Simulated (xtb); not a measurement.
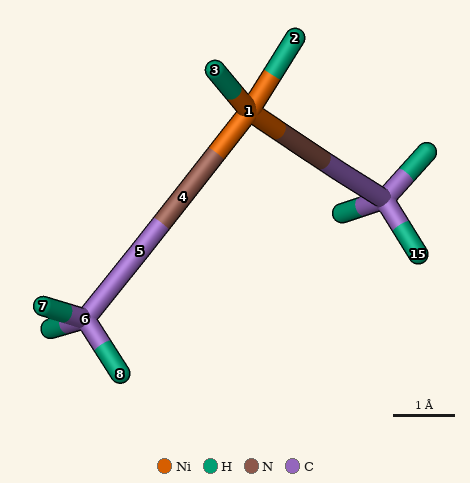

*The input geometry (stick view, seen at a tilt; atoms are numbered from 1 in the order of the input). Sticks mark near contacts.*

**C₄H₈N₂Ni: molecular dynamics (part 1 of 2)**

The run: molecular dynamics of C₄H₈N₂Ni (cis-NiH2(NCMe)2), SMILES [H][Ni]([H])(<-[N]#CC)<-[N]#CC. Method and program: GFN2-xTB (xtb 6.7.1).

The geometry was optimised with GFN2-xTB.

Log
```
* xtb version 6.7.1
   ID    Z sym.   atoms
    1   28 Ni     1
    2    1 H      2, 3, 7-9, 13-15
    3    7 N      4, 10
    4    6 C      5, 6, 11, 12

           -------------------------------------------------
          |                Calculation Setup                |
           -------------------------------------------------

          program call               : xtb mol.xyz --input xcontrol --gfn 2 --md -P 1
          coordinate file            : mol.xyz
          omp threads                :                     1

           -------------------------------------------------
          |                 G F N 2 - x T B                 |
           -------------------------------------------------

      * Hamiltonian:
        H0-scaling (s, p, d)           1.850000    2.230000    2.230000
        zeta-weighting                 0.500000
      * Dispersion:
        s8                             2.700000
        a1                             0.520000
        a2                             5.000000
        s9                             5.000000
      * Repulsion:
        kExp                           1.500000    1.000000
        rExp                           1.000000
      * Coulomb:
        alpha                          2.000000
        third order                    shell-resolved
        anisotropic                    true
        a3                             3.000000
        a5                             4.000000
        cn-shift                       1.200000
        cn-exp                         4.000000
        max-rad                        5.000000

          ...................................................
          :                      SETUP                      :
          :.................................................:
          :  # basis functions                  42          :
          :  # atomic orbitals                  41          :
          :  # shells                           23          :
          :  # electrons                        44          :
          :  max. iterations                   250          :
          :  Hamiltonian                  GFN2-xTB          :
          :  restarted?                      false          :
          :  GBSA solvation                  false          :
          :  PC potential                    false          :
          :  electronic temp.          300.0000000     K    :
          :  accuracy                    1.0000000          :
          :  -> integral cutoff          0.2500000E+02      :
          :  -> integral neglect         0.1000000E-07      :
          :  -> SCF convergence          0.1000000E-05 Eh   :
          :  -> wf. convergence          0.1000000E-03 e    :
          :  Broyden damping             0.4000000          :
          :  net charge                          0          :
          :  unpaired electrons                  0          :
          ...................................................

 iter      E             dE          RMSdq      gap      omega  full diag
   1    -23.4806168 -0.234806E+02  0.121E+01    4.69       0.0  T
   2    -23.6296676 -0.149051E+00  0.662E+00    3.71       1.0  T
   3    -23.6183846  0.112829E-01  0.240E+00    2.15       1.0  T
   4    -23.6369552 -0.185705E-01  0.136E+00    1.80       1.0  T
   5    -23.6486719 -0.117167E-01  0.746E-01    2.57       1.0  T
   6    -23.6524381 -0.376622E-02  0.328E-01    2.31       1.0  T
   7    -23.6524644 -0.263080E-04  0.155E-01    2.36       1.0  T
   8    -23.6525907 -0.126261E-03  0.834E-02    2.34       1.0  T
   9    -23.6526271 -0.364535E-04  0.146E-02    2.30       1.8  T
  10    -23.6526277 -0.612739E-06  0.928E-03    2.30       2.8  T
  11    -23.6526286 -0.865067E-06  0.304E-03    2.30       8.5  T
  12    -23.6526286 -0.134844E-07  0.275E-03    2.30       9.4  T
  13    -23.6526287 -0.528809E-07  0.186E-04    2.30     138.6  T
  14    -23.6526287  0.823341E-10  0.138E-04    2.30     187.7  T

   *** convergence criteria satisfied after 14 iterations ***

         #    Occupation            Energy/Eh            Energy/eV
      -------------------------------------------------------------
         1        2.0000           -0.6674659             -18.1627
       ...           ...                  ...                  ...
        16        2.0000           -0.4641009             -12.6288
        17        2.0000           -0.4226295             -11.5003
        18        2.0000           -0.3624870              -9.8638
        19        2.0000           -0.3353809              -9.1262
        20        2.0000           -0.3307199              -8.9993
        21        2.0000           -0.3293912              -8.9632
        22        2.0000           -0.3198065              -8.7024 (HOMO)
        23                         -0.2352283              -6.4009 (LUMO)
        24                         -0.2188483              -5.9552
        25                         -0.2141987              -5.8286
        26                         -0.2135044              -5.8098
        27                         -0.1497304              -4.0744
       ...                                ...                  ...
        41                          1.8249944              49.6606
      -------------------------------------------------------------
                  HL-Gap            0.0845783 Eh            2.3015 eV
             Fermi-level           -0.2775174 Eh           -7.5516 eV

 SCC (total)                   0 d,  0 h,  0 min,  0.043 sec
 SCC setup                      ...        0 min,  0.000 sec (  0.421%)
 Dispersion                     ...        0 min,  0.000 sec (  0.394%)
 classical contributions        ...        0 min,  0.000 sec (  0.112%)
 integral evaluation            ...        0 min,  0.008 sec ( 19.245%)
 iterations                     ...        0 min,  0.027 sec ( 62.244%)
 molecular gradient             ...        0 min,  0.007 sec ( 16.885%)
 printout                       ...        0 min,  0.000 sec (  0.623%)

         :::::::::::::::::::::::::::::::::::::::::::::::::::::
         ::                     SUMMARY                     ::
         :::::::::::::::::::::::::::::::::::::::::::::::::::::
         :: total energy             -23.284214249286 Eh    ::
         :: gradient norm              0.000080335266 Eh/a0 ::
         :: HOMO-LUMO gap              2.301491745280 eV    ::
         ::.................................................::
         :: SCC energy               -23.652621286726 Eh    ::
         :: -> isotropic ES            0.041851134866 Eh    ::
         :: -> anisotropic ES         -0.001047160531 Eh    ::
         :: -> anisotropic XC          0.010219541824 Eh    ::
         :: -> dispersion             -0.007919357261 Eh    ::
         :: repulsion energy           0.368407037440 Eh    ::
         :: add. restraining           0.000000000000 Eh    ::
         :: total charge              -0.000000000000 e     ::
         :::::::::::::::::::::::::::::::::::::::::::::::::::::

           -------------------------------------------------
          |                Property Printout                |
           -------------------------------------------------

    * Orbital Energies and Occupations

         #    Occupation            Energy/Eh            Energy/eV
      -------------------------------------------------------------
         1        2.0000           -0.6674659             -18.1627
       ...           ...                  ...                  ...
        10        2.0000           -0.5388356             -14.6625
        11        2.0000           -0.4976283             -13.5412
        12        2.0000           -0.4884098             -13.2903
        13        2.0000           -0.4858320             -13.2202
        14        2.0000           -0.4851103             -13.2005
        15        2.0000           -0.4796359             -13.0516
        16        2.0000           -0.4641009             -12.6288
        17        2.0000           -0.4226295             -11.5003
        18        2.0000           -0.3624870              -9.8638
        19        2.0000           -0.3353809              -9.1262
        20        2.0000           -0.3307199              -8.9993
        21        2.0000           -0.3293912              -8.9632
        22        2.0000           -0.3198065              -8.7024 (HOMO)
        23                         -0.2352283              -6.4009 (LUMO)
        24                         -0.2188483              -5.9552
        25                         -0.2141987              -5.8286
        26                         -0.2135044              -5.8098
        27                         -0.1497304              -4.0744
        28                          0.0948734               2.5816
        29                          0.0959722               2.6115
        30                          0.1149658               3.1284
        31                          0.1446695               3.9367
        32                          0.1551630               4.2222
        33                          0.1953904               5.3168
       ...                                ...                  ...
        41                          1.8249944              49.6606
      -------------------------------------------------------------
                  HL-Gap            0.0845783 Eh            2.3015 eV
             Fermi-level           -0.2775174 Eh           -7.5516 eV

     #   Z          covCN         q      C6AA      α(0)
     1  28 Ni       3.466    -0.735   199.274    29.127
     2   1 H        0.918     0.075     2.032     2.229
     3   1 H        0.918     0.075     2.029     2.228
     4   7 N        1.724     0.058    20.824     6.751
     5   6 C        1.892     0.086    28.967     8.692
     6   6 C        3.753    -0.096    22.399     6.749
     7   1 H        0.924     0.084     1.937     2.177
     8   1 H        0.925     0.081     1.972     2.196
     9   1 H        0.925     0.080     1.977     2.199
    10   7 N        1.724     0.058    20.828     6.751
    11   6 C        1.892     0.086    28.966     8.692
    12   6 C        3.753    -0.096    22.399     6.749
    13   1 H        0.924     0.084     1.937     2.176
    14   1 H        0.924     0.080     1.978     2.200
    15   1 H        0.925     0.081     1.971     2.195

 Mol. C6AA /au·bohr⁶  :       2954.736057
 Mol. C8AA /au·bohr⁸  :     100746.634779
 Mol. α(0) /au        :         91.111554

Wiberg/Mayer (AO) data.
largest (>0.10) Wiberg bond orders for each atom

 ---------------------------------------------------------------------------
     #   Z sym  total        # sym  WBO       # sym  WBO       # sym  WBO
```

Timing: the xtb run behind this (15 atoms in its input) needed 4.5 s on one thread of Intel Xeon at 2.5 GHz (Skylake/Cascade Lake). Command: `xtb mol.xyz --input xcontrol --gfn 2 --md -P 1 > mol.out 2> xtb.err`. The host was shared with other jobs.
